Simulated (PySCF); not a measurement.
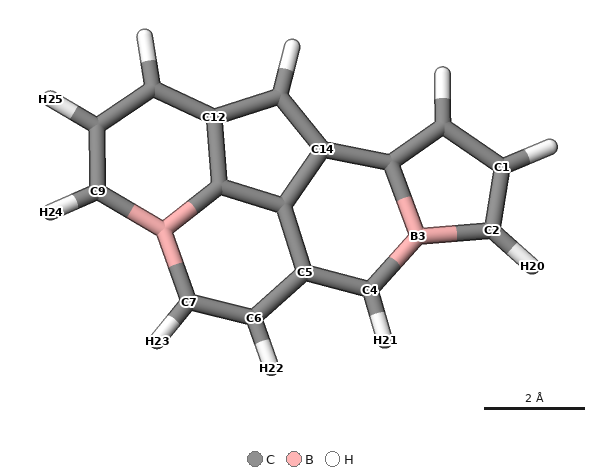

The structure (stick view, seen at an oblique angle; atoms are numbered from 1 in the order of the input). Bond lengths as drawn: B–C 1.52 to 1.61 Å, C–C 1.35 to 1.48 Å and C–H 1.08 to 1.09 Å.

C₁₆H₁₀B₂: excited-state calculation

System: C₁₆H₁₀B₂, SMILES C1=CB2C=C3C=CB4C=CC=C5C=C(C2=C1)C3=C45.
Method: TDA PBE0/def2-SVP, vertical, gas phase, core orbitals frozen in the response, virtual orbitals cut by energy (PySCF 2.14.0).

The geometry comes from this level: GFN2-xTB.

The input:
```
{"job": {"kind": "uv", "basis": "def2-SVP", "grid": 1, "kgrid": 0, "vcut": 1.5, "nstates": 6, "ntriplets": 2, "tda": true, "delta": ["ip_vertical"], "pop": true, "xc": "PBE0"}, "charge": 0, "multiplicity": 1}
C     -4.416806    -0.747035    -0.010228
C     -4.179136     0.587342     0.131520
B     -2.650520     0.777691     0.127463
C     -1.644539     1.926562     0.237701
C     -0.302463     1.622602     0.183112
C      0.763132     2.611450     0.275704
C      2.088181     2.333563     0.223628
B      2.579919     0.867280     0.054082
C      3.916840     0.116419    -0.049956
C      3.902621    -1.242565    -0.199663
C      2.736135    -2.076575    -0.272330
C      1.487673    -1.532120    -0.192263
C      0.132302    -2.026518    -0.224643
C     -0.728945    -0.956455    -0.093576
C     -2.119091    -0.735222    -0.046907
C     -3.211730    -1.543200    -0.117124
C      0.100191     0.258382     0.026605
C      1.408093    -0.099570    -0.033483
H     -5.397139    -1.200706    -0.043506
H     -4.986905     1.296248     0.222285
H     -1.923955     2.968117     0.356815
H      0.422502     3.635249     0.393801
H      2.762982     3.178503     0.306736
H      4.893086     0.586688    -0.014522
H      4.846816    -1.773141    -0.273175
H      2.881746    -3.142256    -0.391738
H     -0.145829    -3.059345    -0.334182
H     -3.227700    -2.614976    -0.233627
```

The first line tells a small driver script what to run in PySCF; the rest is the geometry in Å.

Launch command:
```bash
OMP_NUM_THREADS=1 python <driver script> task.json out
```

The program's output:
```
start: PBE on a coarse grid of 24410 points
cycle   1  E = -663.6926115542  dE =  2.814e+00  |g| = 7.547e-01  |ddm| = 7.689e+00
cycle   2  E = -663.2289257635  dE =  4.637e-01  |g| = 1.410e+00  |ddm| = 3.264e+00
cycle   3  E = -663.6023504377  dE = -3.734e-01  |g| = 8.137e-01  |ddm| = 2.818e+00
cycle   4  E = -663.8159646431  dE = -2.136e-01  |g| = 3.586e-01  |ddm| = 1.443e+00
cycle   5  E = -663.8455466423  dE = -2.958e-02  |g| = 2.417e-01  |ddm| = 8.283e-01
cycle   6  E = -663.8657139547  dE = -2.017e-02  |g| = 1.246e-01  |ddm| = 4.862e-01
cycle   7  E = -663.8707442971  dE = -5.030e-03  |g| = 3.234e-02  |ddm| = 2.063e-01
cycle   8  E = -663.8707699769  dE = -2.568e-05  |g| = 2.993e-02  |ddm| = 1.032e-01
cycle   9  E = -663.8710565116  dE = -2.865e-04  |g| = 1.075e-02  |ddm| = 6.970e-02
cycle  10  E = -663.8710947587  dE = -3.825e-05  |g| = 4.239e-03  |ddm| = 1.863e-02
final grid: 107949 points
cycle  11  E = -664.0722100164  dE = -9.842e-03  |g| = 4.648e-02  |ddm| = 1.254e+00
cycle  12  E = -664.0721844584  dE =  2.556e-05  |g| = 5.750e-02  |ddm| = 1.703e-01
cycle  13  E = -664.0731116792  dE = -9.272e-04  |g| = 2.386e-02  |ddm| = 1.063e-01
cycle  14  E = -664.0733112603  dE = -1.996e-04  |g| = 6.632e-03  |ddm| = 3.650e-02
cycle  15  E = -664.0733519007  dE = -4.064e-05  |g| = 3.519e-03  |ddm| = 2.274e-02
cycle  16  E = -664.0733756911  dE = -2.379e-05  |g| = 2.588e-03  |ddm| = 2.063e-02
cycle  17  E = -664.0733795683  dE = -3.877e-06  |g| = 1.830e-03  |ddm| = 1.118e-02
cycle  18  E = -664.0733813301  dE = -1.762e-06  |g| = 6.541e-04  |ddm| = 6.341e-03
cycle  19  E = -664.0733802026  dE =  1.127e-06  |g| = 3.138e-04  |ddm| = 2.319e-03
cycle  20  E = -664.0733827983  dE = -2.596e-06  |g| = 8.125e-05  |ddm| = 6.432e-04
converged SCF energy = -664.0733827983
Vertical ionisation energy (delta-SCF) = 6.8599 eV   <S^2> = 0.825

Static polarisability (au): isotropic 241.359, principal 80.340 214.532 429.207

Singlet excitations
state   eV       nm        f      main configurations
  1   0.8587   1443.9   0.00648   H->L 0.98
  2   1.9610    632.2   0.02542   H->L+1 0.48, H-1->L 0.38, H-2->L 0.12
  3   2.1875    566.8   0.03736   H-1->L 0.53, H-2->L 0.24, H->L+1 0.17
  4   2.8566    434.0   0.05874   H-3->L 0.47, H-2->L 0.26, H-1->L+1 0.14
  5   2.9906    414.6   0.01373   H-1->L+1 0.62, H-2->L+1 0.16, H-2->L 0.12
  6   3.0087    412.1   0.00001   H-4->L 0.98

Triplet excitations (Tamm-Dancoff, eV): 0.5091 0.7891
```

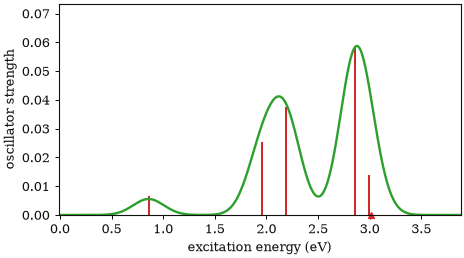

Computed excitations as sticks (degenerate states added up, dark ones marked on the axis), with a Gaussian envelope of 0.35 eV full width at half maximum, scaled to the tallest. Of the 6 states the lowest lies at 0.86 eV (f = 0.006); the strongest line is at 2.86 eV, or 434 nm (f = 0.059).

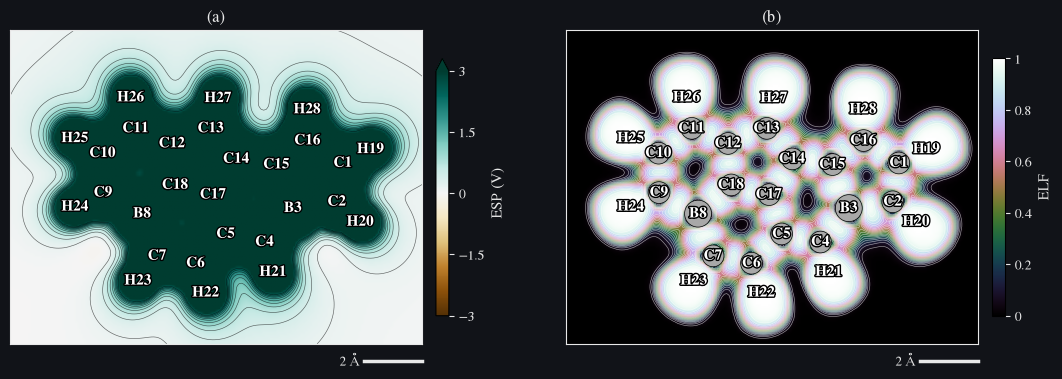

(a) molecular electrostatic potential; (b) ELF on the molecular plane. Grey discs, where drawn, cover atomic cores. C–C (1.35 Å): the ELF peaks at about 0.95 between the atoms (a multiple bond by its length, whose ELF region spreads away from the axis). C–B (1.52 Å): the ELF peaks at about 0.95 between the atoms (a covalent bond). C–C (1.46 Å): the ELF peaks at about 0.95 between the atoms, which marks a covalent bond. The potential has no marked negative region in this plane.

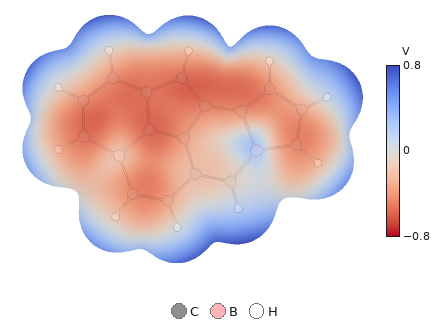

The molecular electrostatic potential painted on the density surface at 0.001 e/bohr³, seen face on; red is negative and blue positive. A positive charge is drawn to the negative regions and a negative charge to the positive ones.

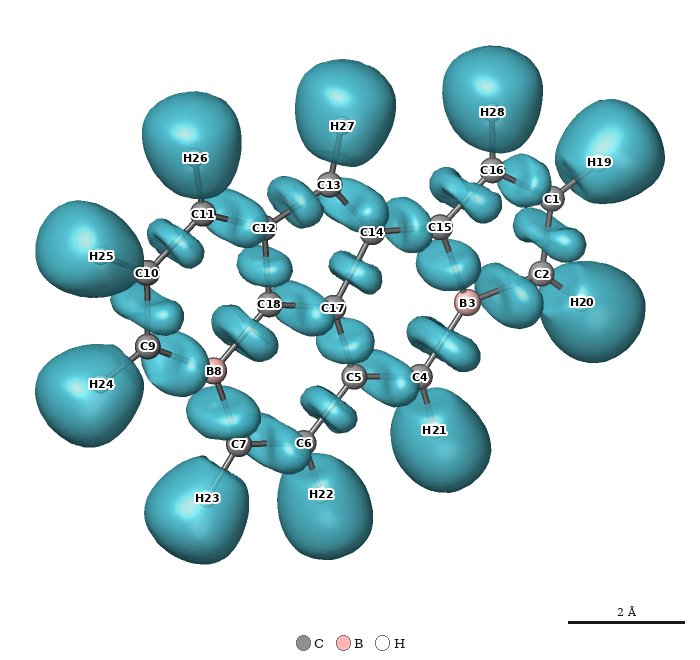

Isosurface of the electron localisation function at 0.8 (cyan), seen at a tilt. Core shells and regions of very low density are left out. The ELF exceeds this value in six regions between bonded B–C atoms (shared pairs), 16 regions between bonded C–C atoms (shared pairs) and ten regions around hydrogen nuclei. Values along the shortest contacts: C–C (1.35 Å): the ELF peaks at about 0.95 between the atoms (a multiple bond by its length, whose ELF region spreads away from the axis). C–B (1.52 Å): the ELF peaks at about 0.95 between the atoms (a covalent bond).

Key numbers:

```csv
quantity,value
outcome,converged
total energy,−664.073383 hartree
HOMO,−5.54 eV
LUMO,−3.79 eV
dipole moment,0.60 D
mean polarisability,241.36 a.u.
vertical ionisation energy,6.86 eV
lowest singlet excitation,0.86 eV
hardware,"1 CPU thread, shared host"
wall time,60 s
peak memory,0.65 GiB
```

Hardware: one thread of Arm Neoverse V2. The machine was shared with other jobs.
